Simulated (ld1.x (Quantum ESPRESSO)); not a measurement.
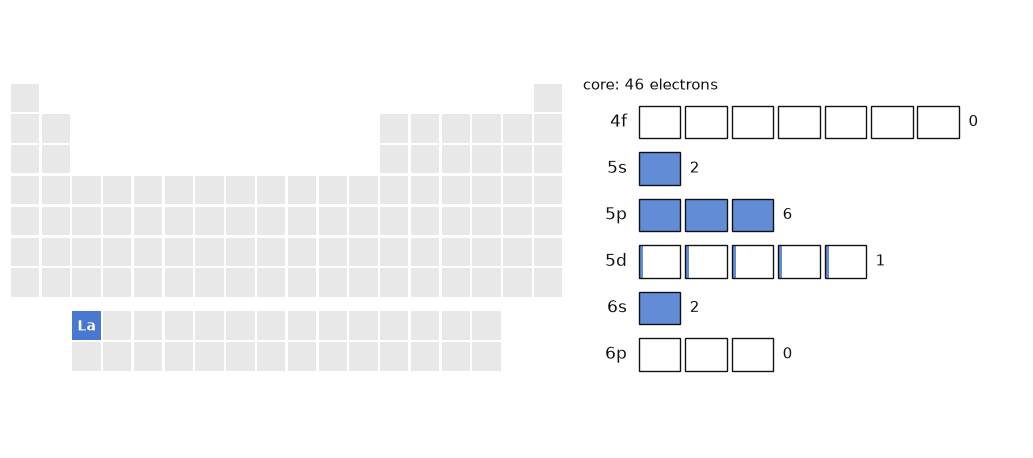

Left, the place of lanthanum in the periodic table; right, the valence shells of the reference configuration: a box for each of the 2l + 1 orbitals, shaded by the share of the shell that is filled, with the electron count at the right.

## Pseudopotential generation: La (part 1 of 2)

- system: lanthanum (La, Z = 57), core [Kr] 4d10, reference valence 4f0 5s2 5p6 5d1 6s2 6p0, valence charge 11.
- method: TM potential, LDA (PZ), scalar-relativistic, made with ld1.x (Quantum ESPRESSO) 7.5

The input:
```
 &input
   title='La', zed=57., rel=1, dft='PZ', iswitch=3,
   config='[Xe] 4f0 5d1 6s2 6p0',
   nld=4, rlderiv=3.95, eminld=-5.0, emaxld=5.0, deld=0.02
 /
 &inputp
   pseudotype=2, tm=.true., lloc=0,
   nlcc=.true., rcore=0.80,
   file_pseudopw='La.UPF', file_wfcaegen='ae.wfc', file_wfcncgen='nc.wfc', file_beta='beta', file_chi='chi'
 /
4
5P  2  1   6.00   0.00  2.55  2.55  0.0
5D  3  2   1.00   0.00  3.65  3.65  0.0
4F  4  3   0.00   0.00  1.12  1.12  0.0
5S  1  0   2.00   0.00  1.75  1.75  0.0
 &test
   configts(1)='4f0 5s2 5p6 5d1 6s2 6p0'
 /
```

Input of the test run:
```
 &input
   title='La', zed=57., rel=1, dft='PZ', iswitch=2,
   config='[Xe] 4f0 5d1 6s2 6p0'
 /
 &test
   file_pseudo='La.UPF', nconf=10,
   configts(1)='4f0 5s2 5p6 5d1 6s2 6p0',
   configts(2)='4f0 5s2 5p6 5d1 6s1 6p0',
   configts(3)='4f0 5s2 5p6 5d1 6s0 6p0',
   configts(4)='4f0 5s2 5p6 5d0 6s0 6p0',
   configts(5)='4f1 5s2 5p6 5d0 6s1 6p0',
   configts(6)='4f0 5s2 5p6 5d2 6s1 6p0',
   configts(7)='4f0 5s2 5p6 5d1 6s0 6p1',
   configts(8)='4f0 5s2 5p6 5d1 6s1.5 6p0',
   configts(9)='4f0 5s2 5p6 5d1 6s2 6p0', lsdts(9)=1,
   configts(10)='4f0 5s2 5p6 5d1 6s1 6p0', lsdts(10)=1
 /
```

Launched with:
```bash
ld1.x < La.in > La.out
```

Output:
```
     Program LD1 v.7.5
     --------------------------- All-electron run ----------------------------

     La
     scalar relativistic calculation

     atomic number is 57.00
     dft =PZ   lsd =0 sic =0 latt =0  beta=0.20 tr2=1.0E-14
     Exchange-correlation= PZ
                           (   1   1   0   0   0   0   0)
     mesh =1253 r(mesh) = 100.17801 a.u. xmin = -7.00 dx = 0.01250
     1 Ry =  13.60569312 eV, c = 137.03599908

     n l     nl                  e(Ry)          e(Ha)          e(eV)
     1 0     1S 1( 2.00)     -2845.2943     -1422.6471    -38712.2008
     2 0     2S 1( 2.00)      -453.0236      -226.5118     -6163.7000
     2 1     2P 1( 6.00)      -406.2322      -203.1161     -5527.0703
     3 0     3S 1( 2.00)       -96.8634       -48.4317     -1317.8937
     3 1     3P 1( 6.00)       -81.9204       -40.9602     -1114.5834
     4 0     4S 1( 2.00)       -19.5345        -9.7672      -265.7800
     4 1     4P 1( 6.00)       -14.6706        -7.3353      -199.6037
     3 2     3D 1(10.00)       -60.3934       -30.1967      -821.6941
     5 0     5S 1( 2.00)        -2.8712        -1.4356       -39.0652
     5 1     5P 1( 6.00)        -1.6519        -0.8259       -22.4750
     4 2     4D 1(10.00)        -7.6311        -3.8156      -103.8271
     4 3     4F 1( 0.00)        -0.3367        -0.1684        -4.5814
     5 2     5D 1( 1.00)        -0.2358        -0.1179        -3.2079
     6 0     6S 1( 2.00)        -0.2806        -0.1403        -3.8178
     6 1     6P 1( 0.00)        -0.1039        -0.0520        -1.4142

     final scf error:  8.0E-15 reached in  32 iterations

     Etot =  -16973.747311 Ry,   -8486.873655 Ha, -230939.597059 eV

     Ekin =   17950.603332 Ry,    8975.301666 Ha,  244230.400314 eV
     Encl =  -41090.203339 Ry,  -20545.101669 Ha, -559060.696987 eV
     Eh   =    6559.137258 Ry,    3279.568629 Ha,   89241.608680 eV
     Exc  =    -393.284562 Ry,    -196.642281 Ha,   -5350.909066 eV

     normalization and overlap integrals

     s(1S/1S) =  1.000000  <r> =   0.0251  <r2> =    0.0009  r(max) =   0.0161
     s(2S/2S) =  1.000000  <r> =   0.1075  <r2> =    0.0136  r(max) =   0.0914
     s(2P/2P) =  1.000000  <r> =   0.0943  <r2> =    0.0108  r(max) =   0.0729
     s(3S/3S) =  1.000000  <r> =   0.2856  <r2> =    0.0932  r(max) =   0.2610
     s(3P/3P) =  1.000000  <r> =   0.2835  <r2> =    0.0932  r(max) =   0.2546
     s(4S/4S) =  1.000000  <r> =   0.6546  <r2> =    0.4835  r(max) =   0.6108
     s(4P/4P) =  1.000000  <r> =   0.6936  <r2> =    0.5470  r(max) =   0.6341
     s(3D/3D) =  1.000000  <r> =   0.2601  <r2> =    0.0798  r(max) =   0.2111
     s(5S/5S) =  1.000000  <r> =   1.5538  <r2> =    2.7137  r(max) =   1.4112
     s(5P/5P) =  1.000000  <r> =   1.8041  <r2> =    3.6919  r(max) =   1.5792
     s(4D/4D) =  1.000000  <r> =   0.7681  <r2> =    0.6844  r(max) =   0.6750
     s(4F/4F) =  1.000000  <r> =   1.1766  <r2> =    1.8599  r(max) =   0.7460
     s(5D/5D) =  1.000000  <r> =   2.9968  <r2> =   10.8087  r(max) =   2.2411
     s(6S/6S) =  1.000000  <r> =   4.3731  <r2> =   21.6371  r(max) =   3.7414
     s(6P/6P) =  1.000000  <r> =   5.8884  <r2> =   39.5939  r(max) =   4.9256

     ------------------------ End of All-electron run ------------------------

     --------------------- Generating NC pseudopotential ---------------------

      Generating local pot.: lloc=0, matching radius rcloc =   1.7500

      Computing core charge for nlcc:

       r > 0.80 : true rho core
       r < 0.80 : rho core = a sin(br)/r    a=  50.39  b=   3.08

      Integrated core pseudo-charge :  21.97

      Wfc   5P  rcut= 2.539  Using Troullier-Martins method

      Wfc   5D  rcut= 3.695  Using Troullier-Martins method

      Wfc   4F  rcut= 1.113  Using Troullier-Martins method

     ------------------- End of pseudopotential generation -------------------

     --------------------------- All-electron run ----------------------------

     La
     scalar relativistic calculation

     atomic number is 57.00
     dft =PZ   lsd =0 sic =0 latt =0  beta=0.20 tr2=1.0E-14
     Exchange-correlation= PZ
                           (   1   1   0   0   0   0   0)
     mesh =1253 r(mesh) = 100.17801 a.u. xmin = -7.00 dx = 0.01250
     1 Ry =  13.60569312 eV, c = 137.03599908

     n l     nl                  e(Ry)          e(Ha)          e(eV)
     1 0     1S 1( 2.00)     -2845.2943     -1422.6471    -38712.2008
     2 0     2S 1( 2.00)      -453.0236      -226.5118     -6163.7000
     2 1     2P 1( 6.00)      -406.2322      -203.1161     -5527.0703
     3 0     3S 1( 2.00)       -96.8634       -48.4317     -1317.8937
     3 1     3P 1( 6.00)       -81.9204       -40.9602     -1114.5834
     4 0     4S 1( 2.00)       -19.5345        -9.7672      -265.7800
     4 1     4P 1( 6.00)       -14.6706        -7.3353      -199.6037
     3 2     3D 1(10.00)       -60.3934       -30.1967      -821.6941
     5 0     5S 1( 2.00)        -2.8712        -1.4356       -39.0652
     5 1     5P 1( 6.00)        -1.6519        -0.8259       -22.4750
     4 2     4D 1(10.00)        -7.6311        -3.8156      -103.8271
     4 3     4F 1( 0.00)        -0.3367        -0.1684        -4.5814
     5 2     5D 1( 1.00)        -0.2358        -0.1179        -3.2079
     6 0     6S 1( 2.00)        -0.2806        -0.1403        -3.8178
     6 1     6P 1( 0.00)        -0.1039        -0.0520        -1.4142

     final scf error:  8.0E-15 reached in  32 iterations

     Etot =  -16973.747311 Ry,   -8486.873655 Ha, -230939.597059 eV

     Ekin =   17950.603332 Ry,    8975.301666 Ha,  244230.400314 eV
     Encl =  -41090.203339 Ry,  -20545.101669 Ha, -559060.696987 eV
     Eh   =    6559.137258 Ry,    3279.568629 Ha,   89241.608680 eV
     Exc  =    -393.284562 Ry,    -196.642281 Ha,   -5350.909066 eV

     normalization and overlap integrals

     s(1S/1S) =  1.000000  <r> =   0.0251  <r2> =    0.0009  r(max) =   0.0161
     s(2S/2S) =  1.000000  <r> =   0.1075  <r2> =    0.0136  r(max) =   0.0914
     s(2P/2P) =  1.000000  <r> =   0.0943  <r2> =    0.0108  r(max) =   0.0729
     s(3S/3S) =  1.000000  <r> =   0.2856  <r2> =    0.0932  r(max) =   0.2610
     s(3P/3P) =  1.000000  <r> =   0.2835  <r2> =    0.0932  r(max) =   0.2546
     s(4S/4S) =  1.000000  <r> =   0.6546  <r2> =    0.4835  r(max) =   0.6108
     s(4P/4P) =  1.000000  <r> =   0.6936  <r2> =    0.5470  r(max) =   0.6341
     s(3D/3D) =  1.000000  <r> =   0.2601  <r2> =    0.0798  r(max) =   0.2111
     s(5S/5S) =  1.000000  <r> =   1.5538  <r2> =    2.7137  r(max) =   1.4112
     s(5P/5P) =  1.000000  <r> =   1.8041  <r2> =    3.6919  r(max) =   1.5792
     s(4D/4D) =  1.000000  <r> =   0.7681  <r2> =    0.6844  r(max) =   0.6750
     s(4F/4F) =  1.000000  <r> =   1.1766  <r2> =    1.8599  r(max) =   0.7460
     s(5D/5D) =  1.000000  <r> =   2.9968  <r2> =   10.8087  r(max) =   2.2411
     s(6S/6S) =  1.000000  <r> =   4.3731  <r2> =   21.6371  r(max) =   3.7414
     s(6P/6P) =  1.000000  <r> =   5.8884  <r2> =   39.5939  r(max) =   4.9256

     ------------------------ End of All-electron run ------------------------

     Computing logarithmic derivative in   3.95792
     Computing logarithmic derivative in   3.95792
     Computing the partial wave expansion
       no projector for channel:   0
     R is outside the sphere for l=    1 j= 0.00
     R is outside the sphere for l=    2 j= 0.00
     R is outside the sphere for l=    3 j= 0.00

     ---------------------- Testing the pseudopotential ----------------------

     La
     scalar relativistic calculation

     atomic number is 57.00   valence charge is 11.00
     dft =PZ   lsd =0 sic =0 latt =0  beta=0.20 tr2=1.0E-14
     mesh =1253 r(mesh) = 100.17801 xmin = -7.00 dx = 0.01250

     n l     nl             e AE (Ry)        e PS (Ry)    De AE-PS (Ry)
     4 3     4F   1( 0.00)       -0.33673       -0.33662       -0.00010
     1 0     5S   1( 2.00)       -2.87124       -2.87126        0.00002
     2 1     5P   1( 6.00)       -1.65189       -1.65189        0.00000
     3 2     5D   1( 1.00)       -0.23578       -0.23578        0.00000
     2 0     6S   1( 2.00)       -0.28060       -0.28600        0.00540  !
     3 1     6P   1( 0.00)       -0.10394       -0.10554        0.00160

     eps = 4.6E-15  iter = 10

     Etot =  -16973.747311 Ry,   -8486.873655 Ha, -230939.597059 eV
     Etotps =  -115.750850 Ry,     -57.875425 Ha,   -1574.870548 eV

     Ekin =      15.252211 Ry,       7.626105 Ha,     207.516898 eV
     Encl =    -118.558360 Ry,     -59.279180 Ha,   -1613.068662 eV
     Ehrt =      49.445593 Ry,      24.722797 Ha,     672.741571 eV
     Ecxc =     -62.612578 Ry,     -31.306289 Ha,    -851.887517 eV
     (Ecc =     -51.530995 Ry,     -25.765498 Ha,    -701.114908 eV)
     Epseu=       0.722283 Ry,       0.361142 Ha,       9.827162 eV

     ---------------------- End of pseudopotential test ----------------------
```

Output of the test run (extracts):
```
     ---------------------- Testing the pseudopotential ----------------------

     La
     scalar relativistic calculation

     atomic number is 57.00   valence charge is 11.00
     dft =PZ   lsd =0 sic =0 latt =0  beta=0.20 tr2=1.0E-14
     mesh =1253 r(mesh) = 100.17801 xmin = -7.00 dx = 0.01250

     n l     nl             e AE (Ry)        e PS (Ry)    De AE-PS (Ry)
     4 3     4F   1( 0.00)       -0.33673       -0.33662       -0.00010
     1 0     5S   1( 2.00)       -2.87124       -2.87126        0.00002
     2 1     5P   1( 6.00)       -1.65189       -1.65189        0.00000
     3 2     5D   1( 1.00)       -0.23578       -0.23578        0.00000
     2 0     6S   1( 2.00)       -0.28060       -0.28600        0.00540  !
     3 1     6P   1( 0.00)       -0.10394       -0.10554        0.00160

     eps = 4.6E-15  iter = 10

     Etot =  -16973.747311 Ry,   -8486.873655 Ha, -230939.597060 eV
     Etotps =  -115.750850 Ry,     -57.875425 Ha,   -1574.870548 eV

     Ekin =      15.252211 Ry,       7.626105 Ha,     207.516898 eV
     Encl =    -118.558360 Ry,     -59.279180 Ha,   -1613.068662 eV
     Ehrt =      49.445593 Ry,      24.722797 Ha,     672.741571 eV
     Ecxc =     -62.612578 Ry,     -31.306289 Ha,    -851.887517 eV
     (Ecc =     -51.530995 Ry,     -25.765498 Ha,    -701.114908 eV)
     Epseu=       0.722283 Ry,       0.361142 Ha,       9.827162 eV

     ---------------------- End of pseudopotential test ----------------------

     ---------------------- Testing the pseudopotential ----------------------

     La
     scalar relativistic calculation

     atomic number is 57.00   valence charge is 11.00
     dft =PZ   lsd =0 sic =0 latt =0  beta=0.20 tr2=1.0E-14
     mesh =1253 r(mesh) = 100.17801 xmin = -7.00 dx = 0.01250

     n l     nl             e AE (Ry)        e PS (Ry)    De AE-PS (Ry)
     4 3     4F   1( 0.00)       -0.77042       -0.78572        0.01530  !
     1 0     5S   1( 2.00)       -3.30435       -3.31705        0.01270  !
     2 1     5P   1( 6.00)       -2.08287       -2.09506        0.01219  !
     3 2     5D   1( 1.00)       -0.63874       -0.65219        0.01345  !
     2 0     6S   1( 1.00)       -0.63234       -0.65869        0.02635  !
     3 1     6P   1( 0.00)       -0.40842       -0.43362        0.02520  !

     eps = 4.3E-15  iter =  9

     Etot =  -16973.294344 Ry,   -8486.647172 Ha, -230933.434124 eV
     Etotps =  -115.282697 Ry,     -57.641349 Ha,   -1568.501004 eV
     dEtot_ae =       0.452967 Ry
     dEtot_ps =       0.468153 Ry,   Delta E=      -0.015185 Ry

     Ekin =      15.091362 Ry,       7.545681 Ha,     205.328440 eV
     Encl =    -113.754746 Ry,     -56.877373 Ha,   -1547.712169 eV
     Ehrt =      44.865534 Ry,      22.432767 Ha,     610.426681 eV
     Ecxc =     -62.225910 Ry,     -31.112955 Ha,    -846.626636 eV
     (Ecc =     -51.530995 Ry,     -25.765498 Ha,    -701.114908 eV)
     Epseu=       0.741063 Ry,       0.370532 Ha,      10.082680 eV

     ---------------------- End of pseudopotential test ----------------------

     ---------------------- Testing the pseudopotential ----------------------

     La
     scalar relativistic calculation

     atomic number is 57.00   valence charge is 11.00
     dft =PZ   lsd =0 sic =0 latt =0  beta=0.20 tr2=1.0E-14
     mesh =1253 r(mesh) = 100.17801 xmin = -7.00 dx = 0.01250

     n l     nl             e AE (Ry)        e PS (Ry)    De AE-PS (Ry)
     4 3     4F   1( 0.00)       -1.27271       -1.30561        0.03290  !
     1 0     5S   1( 2.00)       -3.80471       -3.83064        0.02592  !
     2 1     5P   1( 6.00)       -2.57831       -2.60341        0.02510  !
     3 2     5D   1( 1.00)       -1.09270       -1.12466        0.03196  !
     2 0     6S   1( 0.00)       -1.00601       -1.07378        0.06778  !
     3 1     6P   1( 0.00)       -0.73148       -0.80837        0.07689  !

     eps = 9.2E-15  iter = 17

     Etot =  -16972.474675 Ry,   -8486.237338 Ha, -230922.281970 eV
     Etotps =  -114.419414 Ry,     -57.209707 Ha,   -1556.755430 eV
     dEtot_ae =       1.272636 Ry
     dEtot_ps =       1.331437 Ry,   Delta E=      -0.058801 Ry

     Ekin =      14.768797 Ry,       7.384398 Ha,     200.939717 eV
     Encl =    -108.221602 Ry,     -54.110801 Ha,   -1472.429910 eV
     Ehrt =      40.054160 Ry,      20.027080 Ha,     544.964612 eV
     Ecxc =     -61.784301 Ry,     -30.892150 Ha,    -840.618239 eV
     (Ecc =     -51.530995 Ry,     -25.765498 Ha,    -701.114908 eV)
     Epseu=       0.763533 Ry,       0.381766 Ha,      10.388390 eV

     ---------------------- End of pseudopotential test ----------------------

     ---------------------- Testing the pseudopotential ----------------------

     La
     scalar relativistic calculation

     atomic number is 57.00   valence charge is 11.00
     dft =PZ   lsd =0 sic =0 latt =0  beta=0.20 tr2=1.0E-14
     mesh =1253 r(mesh) = 100.17801 xmin = -7.00 dx = 0.01250

     n l     nl             e AE (Ry)        e PS (Ry)    De AE-PS (Ry)
     4 3     4F   1( 0.00)       -2.03237       -2.04801        0.01564  !
     1 0     5S   1( 2.00)       -4.54981       -4.56727        0.01746  !
     2 1     5P   1( 6.00)       -3.30105       -3.32085        0.01980  !
     3 2     5D   1( 0.00)       -1.72640       -1.76140        0.03500  !
     2 0     6S   1( 0.00)       -1.49473       -1.59603        0.10130  !
     3 1     6P   1( 0.00)       -1.15705       -1.27695        0.11989  !

     eps = 8.2E-15  iter =  9

     Etot =  -16971.070813 Ry,   -8485.535406 Ha, -230903.181449 eV
     Etotps =  -112.981968 Ry,     -56.490984 Ha,   -1537.197991 eV
     dEtot_ae =       2.676498 Ry
     dEtot_ps =       2.768882 Ry,   Delta E=      -0.092384 Ry

     Ekin =      13.473328 Ry,       6.736664 Ha,     183.313968 eV
     Encl =     -99.734002 Ry,     -49.867001 Ha,   -1356.950228 eV
     Ehrt =      33.795628 Ry,      16.897814 Ha,     459.812938 eV
     Ecxc =     -61.127224 Ry,     -30.563612 Ha,    -831.678253 eV
     (Ecc =     -51.530995 Ry,     -25.765498 Ha,    -701.114908 eV)
     Epseu=       0.610302 Ry,       0.305151 Ha,       8.303584 eV

     ---------------------- End of pseudopotential test ----------------------

     ---------------------- Testing the pseudopotential ----------------------

     La
     scalar relativistic calculation

     atomic number is 57.00   valence charge is 11.00
     dft =PZ   lsd =0 sic =0 latt =0  beta=0.20 tr2=1.0E-14
     mesh =1253 r(mesh) = 100.17801 xmin = -7.00 dx = 0.01250

     n l     nl             e AE (Ry)        e PS (Ry)    De AE-PS (Ry)
     4 3     4F   1( 1.00)       -0.40650       -0.39239       -0.01412  !
     1 0     5S   1( 2.00)       -3.06377       -3.08545        0.02168  !
     2 1     5P   1( 6.00)       -1.89119       -1.90776        0.01657  !
     3 2     5D   1( 0.00)       -0.54959       -0.57758        0.02799  !
     2 0     6S   1( 1.00)       -0.59174       -0.62118        0.02944  !
     3 1     6P   1( 0.00)       -0.38447       -0.41150        0.02703  !

     eps = 9.8E-15  iter = 10

     Etot =  -16973.281940 Ry,   -8486.640970 Ha, -230933.265371 eV
     Etotps =  -115.242216 Ry,     -57.621108 Ha,   -1567.950225 eV
     dEtot_ae =       0.465371 Ry
     dEtot_ps =       0.508634 Ry,   Delta E=      -0.043264 Ry

     Ekin =      29.843677 Ry,      14.921839 Ha,     406.043915 eV
     Encl =    -113.715108 Ry,     -56.857554 Ha,   -1547.172865 eV
     Ehrt =      46.674590 Ry,      23.337295 Ha,     635.040152 eV
     Ecxc =     -63.182101 Ry,     -31.591050 Ha,    -859.636274 eV
     (Ecc =     -51.530995 Ry,     -25.765498 Ha,    -701.114908 eV)
     Epseu=     -14.863275 Ry,      -7.431637 Ha,    -202.225154 eV

     ---------------------- End of pseudopotential test ----------------------

     ---------------------- Testing the pseudopotential ----------------------

     La
     scalar relativistic calculation

     atomic number is 57.00   valence charge is 11.00
     dft =PZ   lsd =0 sic =0 latt =0  beta=0.20 tr2=1.0E-14
     mesh =1253 r(mesh) = 100.17801 xmin = -7.00 dx = 0.01250

     n l     nl             e AE (Ry)        e PS (Ry)    De AE-PS (Ry)
     4 3     4F   1( 0.00)       -0.22185       -0.23737        0.01552  !
     1 0     5S   1( 2.00)       -2.75740       -2.76575        0.00835  !
     2 1     5P   1( 6.00)       -1.54586       -1.55283        0.00697  !
     3 2     5D   1( 2.00)       -0.16763       -0.17247        0.00484
     2 0     6S   1( 1.00)       -0.24316       -0.25322        0.01007  !
     3 1     6P   1( 0.00)       -0.08359       -0.08892        0.00533  !

     eps = 3.8E-15  iter = 12

     Etot =  -16973.686472 Ry,   -8486.843236 Ha, -230938.769307 eV
     Etotps =  -115.684595 Ry,     -57.842297 Ha,   -1573.969098 eV
     dEtot_ae =       0.060839 Ry
     dEtot_ps =       0.066255 Ry,   Delta E=      -0.005417 Ry

     Ekin =      15.746541 Ry,       7.873271 Ha,     214.242608 eV
     Encl =    -119.995375 Ry,     -59.997687 Ha,   -1632.620245 eV
     Ehrt =      50.453858 Ry,      25.226929 Ha,     686.459707 eV
     Ecxc =     -62.704997 Ry,     -31.352498 Ha,    -853.144944 eV
     (Ecc =     -51.530995 Ry,     -25.765498 Ha,    -701.114908 eV)
     Epseu=       0.815378 Ry,       0.407689 Ha,      11.093777 eV

     ---------------------- End of pseudopotential test ----------------------
```

(Continued in part 2.) Outcome of the run: generated.

Cost: the run behind this took 2.6 s of wall time on one thread (processor not recorded).
